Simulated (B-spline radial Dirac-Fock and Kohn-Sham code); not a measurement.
The berkelium atom, N7 (4f7/2) edge at 495.0 eV. Method: first Born approximation, a Dirac–Hartree–Slater potential with a Latter tail, continuum alone (no white lines) (computed with a radial B-spline solver).

Before looking at the plot, say what to expect. Its caption: The generalised oscillator strength of one subshell against momentum transfer and energy above the edge (a Bethe surface; one row an energy, not to scale).

At 150 eV above the edge the optical limit (small q) is 18.9 keV⁻¹; the strength is flat at small q (the dipole region) and has dropped to half near q ≈ 3.3 bohr⁻¹. At 20 eV above the edge the optical limit is 0.616 keV⁻¹.

The result:

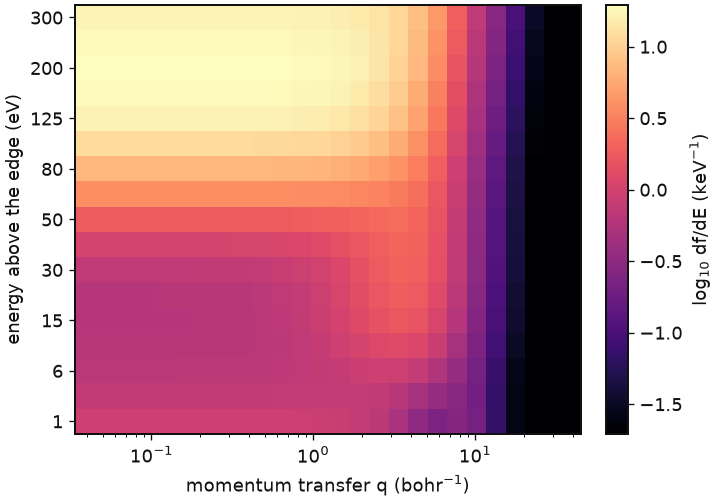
